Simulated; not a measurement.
**C4H7FSi: single point in a Gaussian basis**

Aim: a single point in a Gaussian basis, for C4H7FSi, run from a script.

All numbers are computed with an electronic-structure code, driven from Python. Level of theory: B3LYP/cc-pVDZ.

## 1. The system

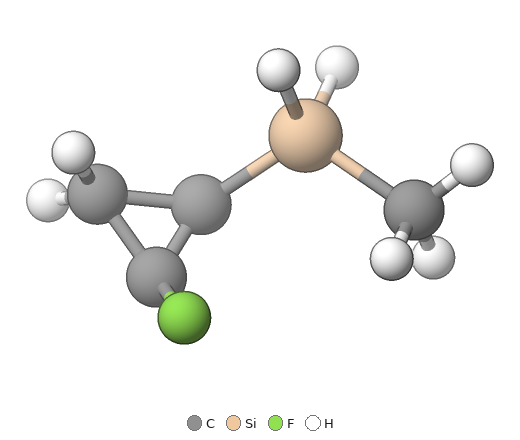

The structure that the script starts from, seen from a chosen angle (carbon grey, silicon light orange, fluorine green, hydrogen white).

No structure file is read: the coordinates are typed or built in the script.

## 2. Script

The input, c4h7fsi_energy.py:

```python
import dft as az

GEOMETRY = """
C    -0.21490   -2.10690    0.19180
Si    0.69020   -0.52180    0.52080
C     0.32870    0.79770   -0.62480
C    -0.69520    1.29510   -1.11190
F    -1.95120    0.84790   -0.65870
C     0.14570    2.21970   -0.47170
H    -1.31440   -1.88250    0.25120
H    -0.01180   -2.43090   -0.82840
H    -0.00710   -2.83040    0.94120
H     2.14490   -0.84090    0.51070
H     0.39950   -0.06900    1.92960
H    -0.14310    2.60020    0.50600
H     0.64920    2.88700   -1.14100
"""

c4h7fsi = az.Crystal.molecule()
for line in GEOMETRY.strip().splitlines():
    symbol, *xyz = line.split()
    c4h7fsi = c4h7fsi.atom(symbol, [float(v) for v in xyz])

setup = c4h7fsi.calculation()
setup = setup.basis(gaussian="cc-pVDZ")
setup = setup.functional("b3lyp")
outcome = setup.run(threads=1)
rep = outcome.report

print(f"E = {rep['free_energy_ev']:.6f} eV = {rep['free_energy_ev'] / 27.211386246:.7f} Ha")
print("converged:", rep["converged"], " doubts:", rep["published_state_doubts"] or "none")
```

## 3. Launch

The run is started by

```sh
> python c4h7fsi_energy.py
```

The log of the run:

```text
E = -14853.047459 eV = -545.8394264 Ha
converged: True  doubts: none
```

Run time: 5.6 s. Hardware: 1 thread of Arm Neoverse V1, shared host; peak memory 0.32 GiB.

Lines on the test bed's own set-up are left out of the output.

## 4. What the engine kept of the run

The report of the run holds:

```tsv
item	value
SCF cycles in all	18
orbitals	123
total energy (eV)	-14853.04746
```

## 5. Again, from the shell

Run from a file, the same calculation prints its log.

The input, input.yaml:

```yaml
crystal:
  periodic: [false, false, false]
  atoms:
    - { symbol: C, position_ang: [-0.2149, -2.1069, 0.1918] }
    - { symbol: Si, position_ang: [0.6902, -0.5218, 0.5208] }
    - { symbol: C, position_ang: [0.3287, 0.7977, -0.6248] }
    - { symbol: C, position_ang: [-0.6952, 1.2951, -1.1119] }
    - { symbol: F, position_ang: [-1.9512, 0.8479, -0.6587] }
    - { symbol: C, position_ang: [0.1457, 2.2197, -0.4717] }
    - { symbol: H, position_ang: [-1.3144, -1.8825, 0.2512] }
    - { symbol: H, position_ang: [-0.0118, -2.4309, -0.8284] }
    - { symbol: H, position_ang: [-0.0071, -2.8304, 0.9412] }
    - { symbol: H, position_ang: [2.1449, -0.8409, 0.5107] }
    - { symbol: H, position_ang: [0.3995, -0.069, 1.9296] }
    - { symbol: H, position_ang: [-0.1431, 2.6002, 0.506] }
    - { symbol: H, position_ang: [0.6492, 2.887, -1.141] }
basis:
  gaussian: { orbitals: cc-pVDZ }
hamiltonian:
  xc: b3lyp
```

The run is started by

```sh
> dft run input.yaml --threads 1 --pin off --max-ram 4096MiB --backend cpu --events-out ev --progress --plain --runs-dir out
```

The log of the run:

```text
Warning: RAYON_NUM_THREADS=1 ignored (pool sized by the plan → 1); use --threads N
Engine: dft, aarch64-unknown-linux-gnu
Functional definition: B3LYP
  parameter a0 = 0.2
  parameter ax = 0.72
  parameter ac = 0.81
  exchange = (1 - a0 - ax)*slater_x + ax*b88_x + a0*exact_x
  correlation = (1 - ac)*vwn_rpa_c + ac*lyp_c
1534 factors; their error is unknown
mean field evaluation 1: about -14843.1702 eV, gradient 6.4e1 eV
mean field evaluation 2: about -14836.9136 eV, gradient 7.8e1 eV
mean field evaluation 4: about -14852.9521 eV, gradient 5.5e0 eV
mean field evaluation 8: about -14853.0192 eV, gradient 1.5e-1 eV
mean field evaluation 16: about -14853.0472 eV, gradient 2.4e-4 eV
mean field -14853.04719865 eV, -545.8394167934 hartree, gradient 4.6e-5 eV, S^2 0.000000; 0 other end points of the search recorded, 0 dependent functions left out
reference -14853.04745932 eV, -545.8394263729 hartree; 27, 27 occupied and 96, 96 virtual orbitals, 1534 factors
Total energy: -14853.04745932 eV, -545.8394263729 hartree
```

It took 5.1 s on 1 thread of Arm Neoverse V1, shared host; peak memory 0.25 GiB.

Script and command line differ by 0.000 meV in the energy.

## 6. Results

| quantity | value |
| --- | --- |
| total energy | -14853.0475 eV |

What this shows: The run converged in 18 cycles with 123 orbitals. Notes:
- The geometry is a force-field or estimated start, not a minimum of this method, and the basis set is short of its limit.
- b3lyp holds the VWN-RPA fit, as in Gaussian; the form of ORCA and Turbomole is b3lyp5.
